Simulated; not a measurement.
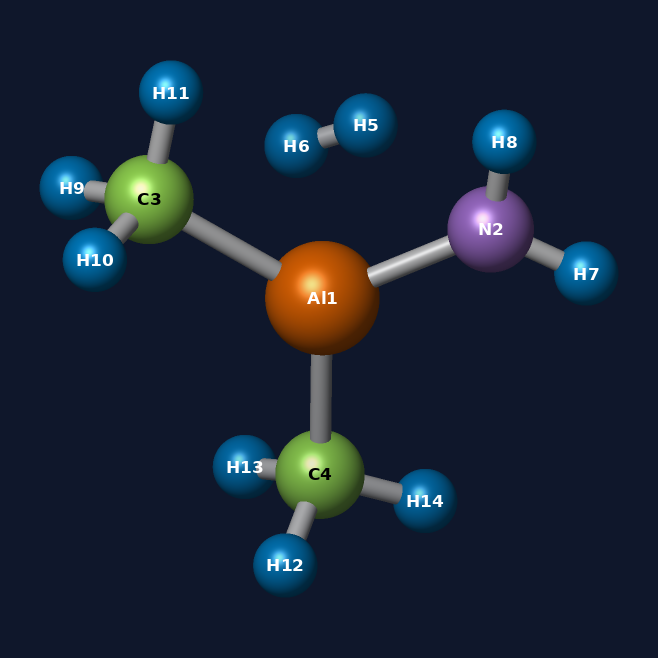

Numbered structure. Computed geometry: PBE0-D4/def2-TZVP optimisation.

What are the angles N2–Al1–C3, C3–Al1–C4, Al1–N2–H7, Al1–C3–H10, Al1–C3–H9, Al1–C3–H11?

```
     angle  degrees
 N2–Al1–C3    118.3
 C3–Al1–C4    123.4
 Al1–N2–H7    125.0
Al1–C3–H10    111.0
 Al1–C3–H9    111.6
Al1–C3–H11    112.6
```

Cost: a run of the PBE0-D4/def2-TZVP calculation behind this (14 atoms in its input) took 41 s (wall time) on 4 threads of Arm Neoverse V2. The host was shared with other jobs. The program was a development build.
